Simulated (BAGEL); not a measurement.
**SiHCl2F (SMILES F[SiH](Cl)Cl) at B3LYP/6-31G(d) (density fitting with qzvpp-jkfit, spherical functions)**

What is the energy change on altering one bond length of SiHCl2F at B3LYP/6-31G* (density fitting with qzvpp-jkfit, spherical functions)? 

The calculation is run with BAGEL 1.2.2.

1 further run of the same task is left out (set aside as unsound or not needed). Runs told in other sessions of the task aren't counted.

### Step 1. Starting point

The species is SiHCl2F (5 atoms), meant as a singlet with charge 0. As SMILES, `F[SiH](Cl)Cl`. Geometry: relaxed at PBE0-D4/def2-TZVP.

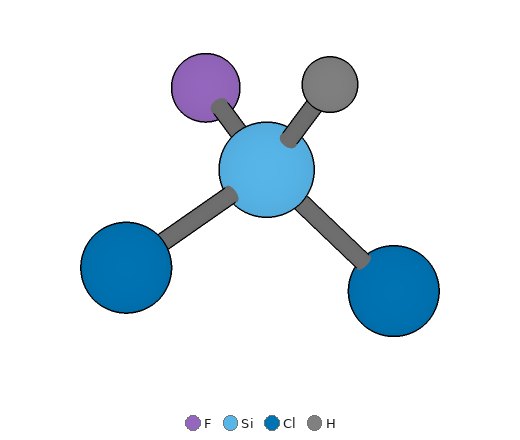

Viewed from a chosen angle; fluorine purple, silicon blue, chlorine blue, hydrogen grey.

### Step 2. A single-point energy at B3LYP/6-31G(d) (density fitting with qzvpp-jkfit, spherical functions)

dft.json reads:

```json
{ "bagel" : [

{
  "title" : "molecule",
  "basis" : "6-31gs.json",
  "df_basis" : "qzvpp-jkfit",
  "angstrom" : true,
  "geometry" : [
    { "atom" : "F", "xyz" : [    0.035500,   -0.682700,    1.466900 ] },
    { "atom" : "Si", "xyz" : [    0.115700,   -0.048400,    0.020800 ] },
    { "atom" : "Cl", "xyz" : [   -0.511900,    1.872300,    0.131500 ] },
    { "atom" : "Cl", "xyz" : [   -1.092800,   -1.108700,   -1.208300 ] },
    { "atom" : "H", "xyz" : [    1.503300,   -0.106100,   -0.452400 ] }
  ]
},
{
  "title" : "ks",
  "xc_func" : "b3lyp"
},
{
  "title" : "print",
  "file" : "orbitals.molden",
  "orbitals" : true
}

]}
```

The basis set 6-31G* is read from a file made from the Basis Set Exchange's data (not shown).

Command:

```bash
$ BAGEL_NUM_THREADS=1 BAGEL dft.json > dft.out
```

The program printed:

```text
* using 1 threads per process

  ===============================================================
  ===============================================================

  *** Geometry ***

  { "atom" : "F", "xyz" : [      0.067085,     -1.290116,      2.772039 ] },
  { "atom" : "Si", "xyz" : [      0.218641,     -0.091463,      0.039306 ] },
  { "atom" : "Cl", "xyz" : [     -0.967351,      3.538134,      0.248499 ] },
  { "atom" : "Cl", "xyz" : [     -2.065093,     -2.095139,     -2.283356 ] },
  { "atom" : "H", "xyz" : [      2.840825,     -0.200500,     -0.854912 ] },

  Number of auxiliary basis functions:      479

  Since a DF basis is specified, we compute 2- and 3-index integrals:
    o Being stored without compression. Storage requirement is 0.019 GB

  Number of basis functions:       70
  Number of electrons      :       58

    * METHOD: MOLECULE                             0.18

  *** Kohn-Sham DFT ***

    * Removing 8737 points whose weight is below 1.00e-10
    * Grid points: 65793

  === Nuclear Repulsion ===
   281.0984981969

       - DIIS with orbital gradients will be used.

  === KS iteration (b3lyp / 6-31gs.json) ===
      0      -1288.07040430          0.15499223           0.18
      1      -1279.63617773          0.13617542           0.18
      2      -1219.60770016          0.24513262           0.18
      3      -1302.21819250          0.11023260           0.18
      4      -1309.83697691          0.03581027           0.18
      5      -1310.39587688          0.01467991           0.18
      6      -1310.42628873          0.01144342           0.18
      7      -1310.47569102          0.00139256           0.18
      8      -1310.47648182          0.00041183           0.18
      9      -1310.47654849          0.00011712           0.19
     10      -1310.47656153          0.00002316           0.18
     11      -1310.47656191          0.00000275           0.18
     12      -1310.47656192          0.00000043           0.18
     13      -1310.47656192          0.00000010           0.18
     14      -1310.47656192          0.00000003           0.18
     15      -1310.47656192          0.00000001           0.18
    * SCF iteration converged.

    * Permanent dipole moment:
           (   -0.432645,     0.009090,     0.167211) a.u.

    * METHOD: KS                                   3.03

    * METHOD: PRINT                                0.01

  ===============================================================
```

It took 3.6 s on 1 thread of Arm Neoverse V2, shared host; peak memory 0.27 GiB.

### Step 3. The distorted shape

dft.json reads:

```json
{ "bagel": [

{
  "title": "molecule",
  "basis": "6-31gs.json",
  "df_basis": "qzvpp-jkfit",
  "angstrom": "true",
  "geometry": [
    { "atom": "F", "xyz": [      -0.380816,      -0.665389,       1.608872 ] },
    { "atom": "Si", "xyz": [      -0.300616,      -0.031089,       0.162772 ] },
    { "atom": "Cl", "xyz": [      -0.928216,       1.889611,       0.273472 ] },
    { "atom": "Cl", "xyz": [      -1.509116,      -1.091389,      -1.066328 ] },
    { "atom": "H", "xyz": [       1.503300,      -0.106100,      -0.452400 ] }
  ]
},

{ "title": "ks", "xc_func": "b3lyp", "charge": 0 },

{ "title": "print", "file": "orbitals.molden", "orbitals": "true" }

]}
```

The basis set 6-31G* is read from a file made from the Basis Set Exchange's data (not shown).

Command:

```bash
$ BAGEL_NUM_THREADS=1 BAGEL dft.json > dft.out
```

The program printed:

```text
* using 1 threads per process

  ===============================================================
  ===============================================================

  *** Geometry ***

  { "atom" : "F", "xyz" : [     -0.719638,     -1.257403,      3.040327 ] },
  { "atom" : "Si", "xyz" : [     -0.568082,     -0.058750,      0.307595 ] },
  { "atom" : "Cl", "xyz" : [     -1.754074,      3.570847,      0.516787 ] },
  { "atom" : "Cl", "xyz" : [     -2.851816,     -2.062426,     -2.015068 ] },
  { "atom" : "H", "xyz" : [      2.840825,     -0.200500,     -0.854912 ] },

  Number of auxiliary basis functions:      479

  Since a DF basis is specified, we compute 2- and 3-index integrals:
    o Being stored without compression. Storage requirement is 0.019 GB

  Number of basis functions:       70
  Number of electrons      :       58

    * METHOD: MOLECULE                             0.18

  *** Kohn-Sham DFT ***

    * Removing 8425 points whose weight is below 1.00e-10
    * Grid points: 66105

  === Nuclear Repulsion ===
   279.0222421519

       - DIIS with orbital gradients will be used.

  === KS iteration (b3lyp / 6-31gs.json) ===
      0      -1288.21164583          0.15478320           0.18
      1      -1279.29088182          0.14021851           0.18
      2      -1205.63920876          0.26786872           0.18
      3      -1299.56993294          0.12189279           0.18
      4      -1309.74878009          0.03660795           0.18
      5      -1310.02638296          0.03201398           0.18
      6      -1310.41673992          0.00739121           0.18
      7      -1310.43446932          0.00181874           0.18
      8      -1310.43787173          0.00039474           0.18
      9      -1310.43797173          0.00011381           0.18
     10      -1310.43797769          0.00000912           0.17
     11      -1310.43797772          0.00000413           0.18
     12      -1310.43797773          0.00000133           0.18
     13      -1310.43797773          0.00000057           0.18
     14      -1310.43797773          0.00000014           0.18
     15      -1310.43797773          0.00000004           0.18
     16      -1310.43797773          0.00000002           0.18
     17      -1310.43797773          0.00000000           0.18
    * SCF iteration converged.

    * Permanent dipole moment:
           (   -0.179647,    -0.013187,     0.107075) a.u.

    * METHOD: KS                                   3.38

    * METHOD: PRINT                                0.01

  ===============================================================
```

It took 3.9 s on 1 thread of Arm Neoverse V2, shared host; peak memory 0.27 GiB.

### Step 4. Summary of results

At B3LYP/6-31G* (density fitting with qzvpp-jkfit, spherical functions):

| quantity | value |
| --- | --- |
| first shape: total energy | -1310.47656 Eh |
| first shape: dipole moment | 1.18 D |
| first shape: HOMO energy | -9.30 eV |
| first shape: LUMO energy | 0.16 eV |
| first shape: HOMO–LUMO gap | 9.46 eV |
| distorted shape: total energy | -1310.43798 Eh |
| distorted shape: dipole moment | 0.53 D |
| distorted shape: HOMO energy | -9.01 eV |
| distorted shape: LUMO energy | -1.15 eV |
| distorted shape: HOMO–LUMO gap | 7.86 eV |
| energy change with the Si2–H5 bond stretched from 1.467 to 1.907 Å | 1.050 eV |

In words: With the Si2–H5 bond stretched from 1.467 to 1.907 Å the energy rises by 1.05 eV (101 kJ/mol). The first shape isn't relaxed at this level, so the change isn't measured from a minimum.
